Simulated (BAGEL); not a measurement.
# PBE0/def2-SVP (density fitting with qzvpp-jkfit) run of GaH2SBr (SMILES [SH][GaH][Br])

What is the energy change on altering one bond length of GaH2SBr at PBE0/def2-SVP (density fitting with qzvpp-jkfit)? 

The results are computed with BAGEL 1.2.2.

2 further runs of the same task are left out: 1 that didn't finish, 1 set aside as unsound or not needed.

### Step 1. The system as given

GaH2SBr has 5 atoms, charge 0, and is taken as a singlet. As SMILES, `[SH][GaH][Br]`. Geometry: a GFN2-xTB relaxation, a rough one for these elements and not checked as a minimum. This is one conformer, not always the lowest.

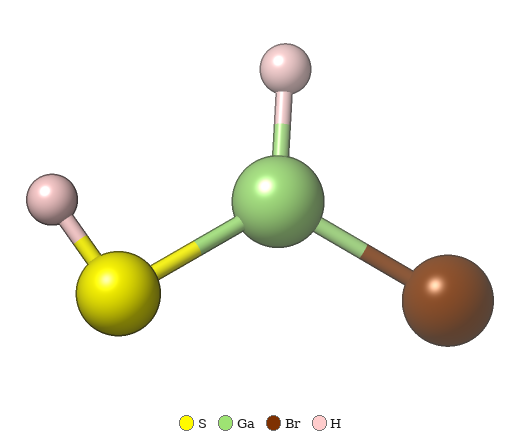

The structure, seen from a chosen angle (sulfur yellow, gallium green, bromine brown, hydrogen pink).

### Step 2. The energy at PBE0/def2-SVP (density fitting with qzvpp-jkfit)

Input file job.json:

```json
{ "bagel": [

{
  "title": "molecule",
  "basis": "svp",
  "df_basis": "qzvpp-jkfit",
  "angstrom": true,
  "geometry": [
    { "atom": "S", "xyz": [   -1.599360,   -0.436790,   -0.485620 ] },
    { "atom": "Ga", "xyz": [    0.473260,   -0.029060,    0.196350 ] },
    { "atom": "Br", "xyz": [    1.765040,   -1.724230,    1.004850 ] },
    { "atom": "H", "xyz": [   -1.797130,    0.816140,   -0.894170 ] },
    { "atom": "H", "xyz": [    1.158200,    1.373940,    0.178590 ] }
  ]
},
{
  "title": "ks",
  "xc_func": "pbe0"
},
{
  "title": "print",
  "file": "orbitals.molden",
  "orbitals": true
}

]}
```

Started as:

```console
$ BAGEL_NUM_THREADS=1 BAGEL job.json > job.out
```

The program printed:

```text
* using 1 threads per process

  ===============================================================
  ===============================================================

  *** Geometry ***

  { "atom" : "S", "xyz" : [     -3.022352,     -0.825413,     -0.917689 ] },
  { "atom" : "Ga", "xyz" : [      0.894332,     -0.054915,      0.371048 ] },
  { "atom" : "Br", "xyz" : [      3.335442,     -3.258322,      1.898891 ] },
  { "atom" : "H", "xyz" : [     -3.396084,      1.542281,     -1.689736 ] },
  { "atom" : "H", "xyz" : [      2.188681,      2.596370,      0.337486 ] },

  Number of auxiliary basis functions:      696

  Since a DF basis is specified, we compute 2- and 3-index integrals:
    o Being stored without compression. Storage requirement is 0.047 GB

  Number of basis functions:       92
  Number of electrons      :       84

    * METHOD: MOLECULE                             0.53

  *** Kohn-Sham DFT ***

    * Removing 7734 points whose weight is below 1.00e-10
    * Grid points: 66796

  === Nuclear Repulsion ===
   481.4177893980

       - DIIS with orbital gradients will be used.

  === KS iteration (pbe0 / svp) ===
      0      -4790.82513246          0.12583414           0.58
      1      -4348.84793478          0.25402197           0.53
      2      -4615.67308626          0.10049736           0.53
      3      -4683.84583821          0.15121943           0.53
      4      -4860.86303852          0.11695688           0.52
      5      -4881.12568598          0.07767394           0.53
      6      -4895.12303158          0.03926417           0.52
      7      -4886.65295477          0.08463180           0.53
      8      -4882.77996158          0.13050692           0.53
      9      -4893.03514801          0.05367730           0.53
     10      -4896.98181511          0.01092808           0.53
     11      -4897.06496409          0.00801438           0.53
     12      -4897.11492302          0.00250383           0.53
     13      -4897.11899575          0.00074137           0.54
     14      -4897.11931238          0.00010534           0.53
     15      -4897.11931780          0.00003438           0.53
     16      -4897.11931887          0.00000830           0.53
     17      -4897.11931889          0.00000494           0.52
     18      -4897.11931891          0.00000099           0.53
     19      -4897.11931891          0.00000027           0.53
     20      -4897.11931891          0.00000012           0.53
     21      -4897.11931891          0.00000004           0.53
     22      -4897.11931891          0.00000002           0.53
     23      -4897.11931891          0.00000000           0.53
    * SCF iteration converged.

    * Permanent dipole moment:
           (    0.194145,    -0.787585,     0.251496) a.u.

    * METHOD: KS                                  12.99

    * METHOD: PRINT                                0.01

  ===============================================================
```

Run time: 14 s. Hardware: 1 thread of Arm Neoverse V2, shared host; peak memory 0.38 GiB.

### Step 3. The distorted shape at the same level

Input file calc.json:

```json
{ "bagel": [

{
  "title": "molecule",
  "basis": "svp",
  "df_basis": "qzvpp-jkfit",
  "angstrom": true,
  "geometry": [
    { "atom": "S", "xyz": [   -1.702113,   -0.647265,   -0.482956 ] },
    { "atom": "Ga", "xyz": [    0.370507,   -0.239535,    0.199014 ] },
    { "atom": "Br", "xyz": [    1.662287,   -1.934705,    1.007514 ] },
    { "atom": "H", "xyz": [   -1.899883,    0.605665,   -0.891506 ] },
    { "atom": "H", "xyz": [    1.158200,    1.373940,    0.178590 ] }
  ]
},
{ "title": "ks", "xc_func": "pbe0", "charge": 0 },
{ "title": "print", "file": "orbitals.molden", "orbitals": true }

]}
```

Started as:

```console
$ BAGEL_NUM_THREADS=1 BAGEL calc.json > calc.out
```

The program printed:

```text
* using 1 threads per process

  ===============================================================
  ===============================================================

  *** Geometry ***

  { "atom" : "S", "xyz" : [     -3.216527,     -1.223154,     -0.912655 ] },
  { "atom" : "Ga", "xyz" : [      0.700157,     -0.452656,      0.376082 ] },
  { "atom" : "Br", "xyz" : [      3.141267,     -3.656063,      1.903926 ] },
  { "atom" : "H", "xyz" : [     -3.590259,      1.144541,     -1.684702 ] },
  { "atom" : "H", "xyz" : [      2.188681,      2.596370,      0.337486 ] },

  Number of auxiliary basis functions:      696

  Since a DF basis is specified, we compute 2- and 3-index integrals:
    o Being stored without compression. Storage requirement is 0.047 GB

  Number of basis functions:       92
  Number of electrons      :       84

    * METHOD: MOLECULE                             0.52

  *** Kohn-Sham DFT ***

    * Removing 7566 points whose weight is below 1.00e-10
    * Grid points: 66964

  === Nuclear Repulsion ===
   479.5960131280

       - DIIS with orbital gradients will be used.

  === KS iteration (pbe0 / svp) ===
      0      -4790.98072997          0.12548852           0.57
      1      -4344.51572540          0.22608335           0.53
      2      -4615.80813547          0.10105974           0.53
      3      -4686.19387505          0.13945538           0.53
      4      -4876.05137802          0.11419856           0.53
      5      -4893.88062468          0.05985071           0.53
      6      -4892.63295378          0.05442637           0.52
      7      -4893.19488154          0.05535943           0.52
      8      -4865.00826534          0.12820122           0.53
      9      -4895.31414926          0.03901946           0.53
     10      -4897.01830355          0.00867387           0.52
     11      -4897.08910239          0.00450337           0.53
     12      -4897.10699206          0.00125809           0.53
     13      -4897.10785976          0.00044833           0.53
     14      -4897.10794130          0.00012228           0.53
     15      -4897.10795158          0.00002222           0.52
     16      -4897.10795197          0.00000534           0.52
     17      -4897.10795199          0.00000156           0.52
     18      -4897.10795200          0.00000064           0.53
     19      -4897.10795200          0.00000012           0.53
     20      -4897.10795200          0.00000006           0.52
     21      -4897.10795200          0.00000003           0.53
     22      -4897.10795200          0.00000001           0.53
    * SCF iteration converged.

    * Permanent dipole moment:
           (    0.266192,    -0.637558,     0.249080) a.u.

    * METHOD: KS                                  12.39

    * METHOD: PRINT                                0.01

  ===============================================================
```

Wall time 13 s (1 thread of Arm Neoverse V2, shared host); peak memory 0.38 GiB.

### Step 4. What came out

Level: PBE0/def2-SVP (density fitting with qzvpp-jkfit).

| quantity | value |
| --- | --- |
| first shape: total energy | -4897.11932 Eh |
| first shape: dipole moment | 2.16 D |
| first shape: HOMO energy | -7.88 eV |
| first shape: LUMO energy | -1.43 eV |
| first shape: HOMO–LUMO gap | 6.45 eV |
| distorted shape: total energy | -4897.10795 Eh |
| distorted shape: dipole moment | 1.87 D |
| distorted shape: HOMO energy | -7.97 eV |
| distorted shape: LUMO energy | -1.45 eV |
| distorted shape: HOMO–LUMO gap | 6.51 eV |
| energy change with the Ga2–H5 bond stretched from 1.561 to 1.796 Å | 0.309 eV |

In words: With the Ga2–H5 bond stretched from 1.561 to 1.796 Å the energy rises by 0.31 eV (7.1 kcal/mol). The first shape isn't relaxed at this level, so the change isn't measured from a minimum.
